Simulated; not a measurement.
A series of calculations on BH4O

**1. Relaxation**

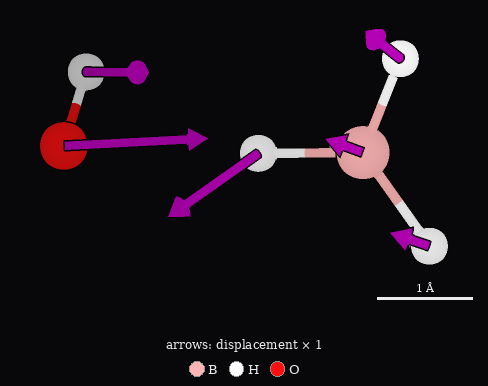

A relaxation of BH4O (multiplicity 2). The starting structure is drawn; purple arrows show the displacements, at their true length. The two geometries are superimposed by the best rigid fit.

The picture is a ball-and-stick view, seen at a tilt.

The run was meant to prepare an end point of a later path (reaction) calculation, from a guessed geometry; whether the relaxed structure still is that end point isn't judged here.

All numbers below come from an electronic-structure code, UKS PBE-D4/def2-SVP.

The input:
```yaml
crystal:
  periodic: [false, false, false]
  atoms:
    - { symbol: B, position_ang: [0.01157, 0.01142, -0.12393] }
    - { symbol: H, position_ang: [0.037347, -0.004703, 1.078636] }
    - { symbol: H, position_ang: [1.060306, 0.015318, -0.73426] }
    - { symbol: H, position_ang: [-1.055562, 0.019124, -0.70242] }
    - { symbol: O, position_ang: [-0.030009, 0.003188, 3.282509] }
    - { symbol: H, position_ang: [-0.538051, -0.845447, 3.286564] }
magnetization:
  spin_polarized: true
  initial_magnetization: 1
basis:
  gaussian: { orbitals: def2-SVP }
hamiltonian:
  xc: pbe
  dispersion: d4
relax:
  f_tol: 0.03
  max_steps: 50
```

Run as
```bash
dft run input.yaml --threads 1 --pin off --max-ram 2048MiB --backend cpu --events-out ev --progress --plain --runs-dir out
```

### Describe the change and its energy.

The energy falls by 174.2 kJ/mol in 19 accepted moves (21 points after the start). The largest force component goes from 0.57 to 0.0036 eV/Å. The line search rejected the trial steps at points 16, 19 of the run, counted from 0. The forces were under the threshold at step 18 (counted from 0), but the run went on from there. O5 moves most after the best rigid fit: 1.56 Å. Largest moves by element: O 1.56 Å, H 1.31 Å, B 0.45 Å. Among the contacts that change: B1–O5 3.407 → 1.662 Å, H2–O5 2.205 → 0.979 Å, B1–H2 1.203 → 2.132 Å, O5–H6 0.989 → 0.979 Å. New bonds form, among them: B1–O5 (3.41 → 1.66 Å), H2–O5 (2.20 → 0.98 Å). Bonds break, among them: B1–H2 (1.20 → 2.13 Å). Among the angles between lasting bonds that change: H3–B1–H4 121.3° → 124.6°. Cost: 32 s on 1 thread of Intel(R) Xeon(R) Platinum 8259CL CPU @ 2.50GHz (Skylake/Cascade Lake) (shared host), peak memory 0.13 GiB.

Limits of the set-up: the start holds two separate molecules, 2.2 Å apart at their closest, whose relative position is a soft coordinate.

**2. Relaxation**

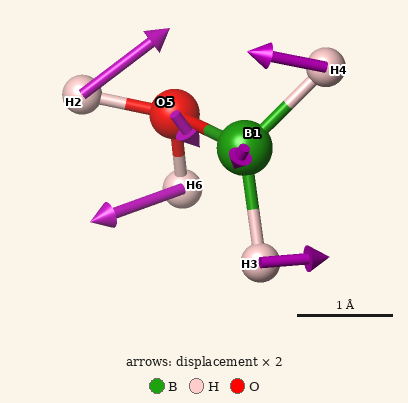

A relaxation of BH$_{4}$O (multiplicity 2). The starting structure is drawn; purple arrows show the displacements, magnified 2 times. The two geometries are superimposed by the best rigid fit.

A ball-and-stick model, seen from a free direction.

The run was meant to prepare an end point of a later path (reaction) calculation, from a guessed geometry; whether the relaxed structure still is that end point isn't judged here.

The calculation used UKS PBE-D4/def2-SVP.

Input file:
```yaml
crystal:
  periodic: [false, false, false]
  atoms:
    - { symbol: B, position_ang: [-0.050665, 0.122424, 0.136481] }
    - { symbol: H, position_ang: [0.037544, 0.600179, 2.457321] }
    - { symbol: H, position_ang: [0.832728, -0.676769, -0.124441] }
    - { symbol: H, position_ang: [-1.159801, 0.169811, -0.354618] }
    - { symbol: O, position_ang: [-0.31405, -0.098037, 1.843345] }
    - { symbol: H, position_ang: [0.139843, -0.918708, 2.129011] }
magnetization:
  spin_polarized: true
  initial_magnetization: 1
basis:
  gaussian: { orbitals: def2-SVP }
hamiltonian:
  xc: pbe
  dispersion: d4
relax:
  f_tol: 0.03
  max_steps: 50
```

Command:
```bash
dft run input.yaml --threads 1 --pin off --max-ram 2048MiB --backend cpu --events-out ev --progress --plain --runs-dir out
```

Which element moves most?

Hydrogen: up to 0.58 Å, against 0.25 Å for oxygen.

Describe the change and its energy.

H2 moves most after the best rigid fit: 0.58 Å. Largest moves by element: H 0.58 Å, O 0.25 Å, B 0.17 Å. Near-neighbour distances that change, for instance: B1–O5 1.741 → 1.662 Å, H2–O5 0.994 → 0.979 Å. Bond angles that change, for instance: B1–O5–H2 117.6° → 104.8°, B1–O5–H6 108.8° → 105.0°, H3–B1–O5 103.7° → 106.0°. Among other motions, groups turn about B1–O5 by about 65°. The energy falls by 11.7 kJ/mol in 8 accepted moves (9 points after the start). Largest force component: 0.79 eV/Å at the start, 0.013 eV/Å at the end. The line search rejected the trial step at point 5 of the run, counted from 0. The run took 15 s on 1 thread of Intel(R) Xeon(R) Platinum 8259CL CPU @ 2.50GHz (Skylake/Cascade Lake) (shared host), peak memory 0.13 GiB.

**3. Path**

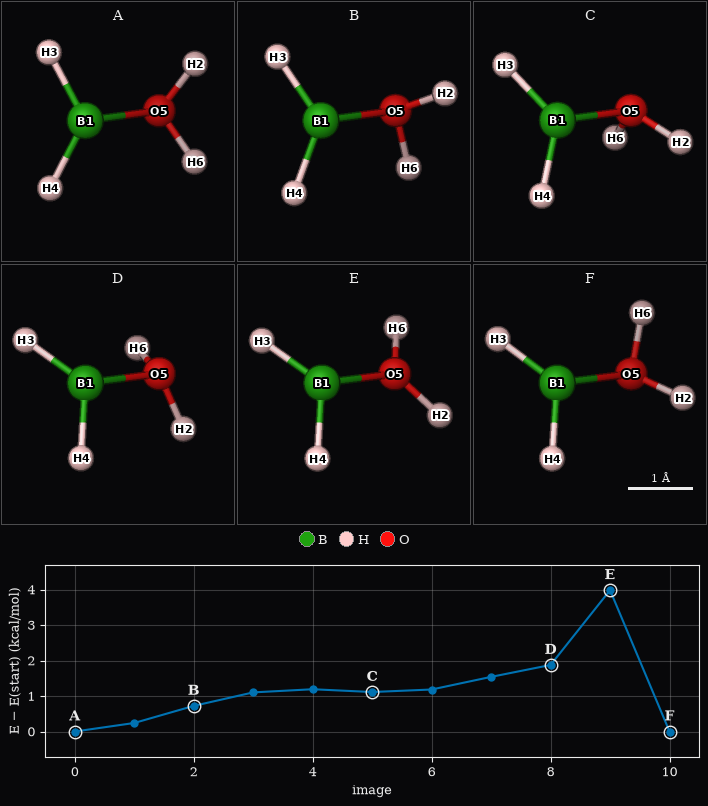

NEB run on BH$_{4}$O (multiplicity 2). Images are numbered from 0 (start) to 10 (end). Frames A to F are images 0, 2, 5, 8, 9, 10. A ball-and-stick model, seen at a tilt.

These are results of an electronic-structure code, UKS PBE-D4/def2-SVP, not measurements. Run with 9 movable images; climbing image; force threshold 0.05 eV/Å; iteration limit 60; starting path through a guess of the saddle point.

Q: Read off the barrier and say what moves.

A: The barrier is about 3.98 kcal/mol in both directions, with image 9 at the top; the ends have the same energy. No bond forms or breaks between the ends. Among the angles between lasting bonds that change up to the highest image: B1–O5–H6 104.8° → 123.6°, B1–O5–H2 104.7° → 123.3°. The band converged in 23 iterations. The largest component of the band force went from 260 to 0.02 eV/Å. The climbing image converged on the top of the path. Its vibrational analysis gives 2 imaginary modes over 30i cm⁻¹, so it isn't confirmed as a transition state.

Cost: 4.5 min on 1 thread of Intel(R) Xeon(R) Platinum 8259CL CPU @ 2.50GHz (Skylake/Cascade Lake), on a shared host, peak memory 0.13 GiB.
